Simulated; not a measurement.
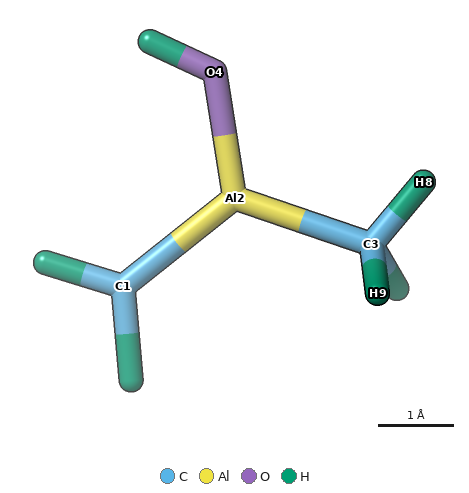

*The structure (stick view, seen at a tilt; atoms are numbered from 1 in the order of the input). Sticks mark near contacts.*

Bond lengths as drawn: Al–C 1.93 to 1.94 Å, Al–O 1.70 Å, C–H 1.09 to 1.25 Å and H–O 0.96 Å.

C2H6AlO: single-point calculation

The run: single-point calculation of C2H6AlO, multiplicity 2. Method and program: HF/3-21G, UHF.

A bond length was changed on purpose from its optimised value.

The input
```yaml
crystal:
  periodic: [false, false, false]
  atoms:
    - symbol: C
      position_ang: [-1.033176, 1.477036, -0.204357]
    - symbol: Al
      position_ang: [0.367724, 0.161936, -0.362957]
    - symbol: C
      position_ang: [0.402824, -1.486864, 0.663343]
    - symbol: O
      position_ang: [1.653324, 0.430436, -1.447057]
    - symbol: H
      position_ang: [-1.079276, 2.410536, -0.763957]
    - symbol: H
      position_ang: [-2.013100, 1.356400, 0.567300]
    - symbol: H
      position_ang: [-0.501976, -2.079964, 0.496843]
    - symbol: H
      position_ang: [1.263924, -2.106164, 0.402743]
    - symbol: H
      position_ang: [0.448624, -1.283964, 1.738243]
    - symbol: H
      position_ang: [1.724624, 1.210936, -1.993057]
basis:
  gaussian:
    orbitals: 3-21G.json
magnetization:
  spin_polarized: true
  initial_magnetization: 1
hamiltonian:
  xc: hf
accuracy: high
output: {orbitals: {seedname: orbitals}}
```

Run on 1 thread of Arm Neoverse V2, 24 GiB of memory available, shared host.

Launched with:
```bash
dft run in.yaml --threads 1 --pin off --max-ram 2610MiB --events-out events.jsonl --progress --plain --runs-dir runs
```

The program's output
```
Functional definition: HF
  name "HF"
  exchange = exact_x
  correlation = 0
1199 factors; integrals over basis functions are off by at most 3.5e-9 eV
mean field evaluation 1: about -10714.0524 eV, gradient 2.7e1 eV
mean field evaluation 2: about -10714.2249 eV, gradient 2.8e1 eV
mean field evaluation 4: about -10717.3035 eV, gradient 2.0e0 eV
mean field evaluation 8: about -10717.3550 eV, gradient 4.0e-1 eV
mean field evaluation 16: about -10717.3598 eV, gradient 1.1e-5 eV
mean field -10717.35978519 eV, -393.8557076182 hartree, gradient 3.4e-8 eV, S^2 0.763631; 0 other end points of the search recorded, 0 dependent functions left out
reference -10717.35978519 eV, -393.8557076182 hartree; 20, 19 occupied and 32, 33 virtual orbitals, 1199 factors
Total energy: -10717.35978519 eV, -393.8557076182 hartree
```

Results in brief

```json
{"quantity": "outcome", "value": "converged"}
{"quantity": "total energy", "value": "−393.855708 hartree"}
{"quantity": "basis functions", "value": "52"}
{"quantity": "⟨S²⟩", "value": "0.764"}
{"quantity": "SCF solution under orbital rotations", "value": "stable"}
{"quantity": "HOMO (either spin)", "value": "−10.49 eV"}
{"quantity": "LUMO (either spin)", "value": "1.71 eV"}
{"quantity": "wall time", "value": "0.74 s"}
{"quantity": "peak memory", "value": "0.14 GiB"}
```
